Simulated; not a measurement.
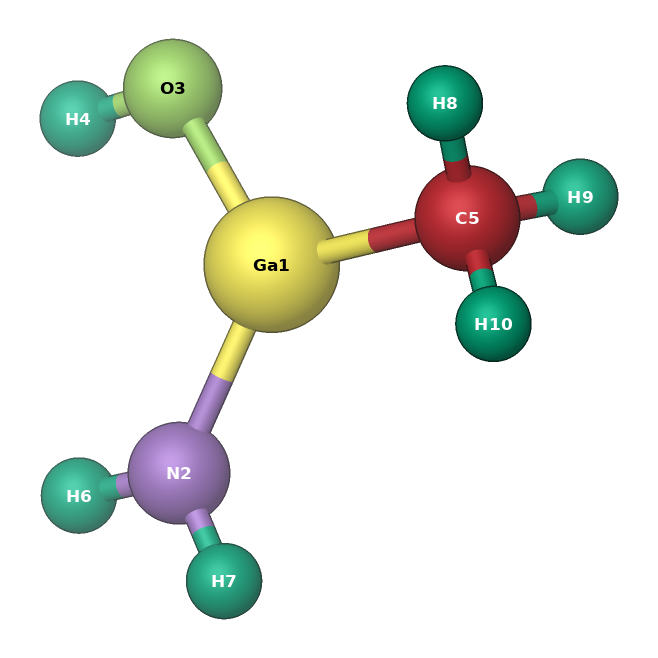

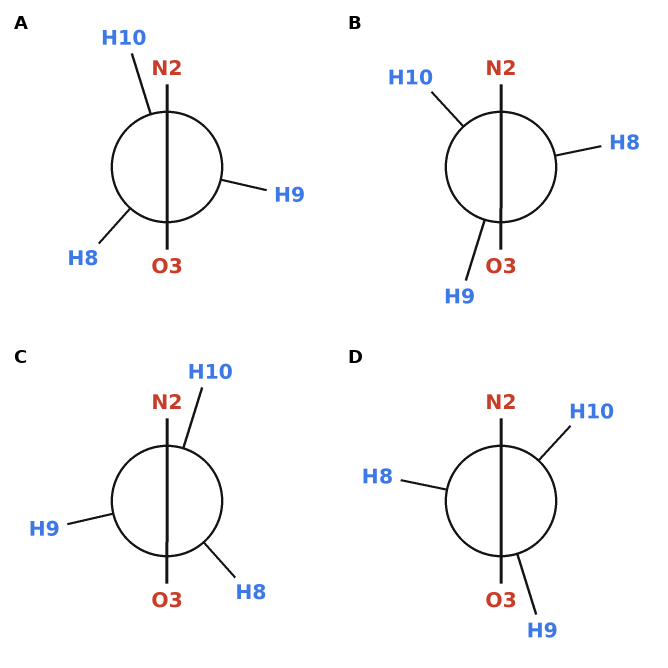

Atoms fade into the background with distance from the viewer. Bonds that would overlap in a projection are set slightly apart. The geometry was computed by an optimisation with PBE0-D4/def2-TZVP.

Q: Which Newman projection shows the view along Ga1–C5, with Ga1 in front?

A: A. The torsion angle O3–Ga1–C5–H8 is 42°, synclinal (gauche).

Time and hardware: the PBE0-D4/def2-TZVP run behind this (10 atoms in its input) took 2.4 min on 4 threads of Arm Neoverse V1. The host was shared, so the time is rough. The program was a development build.
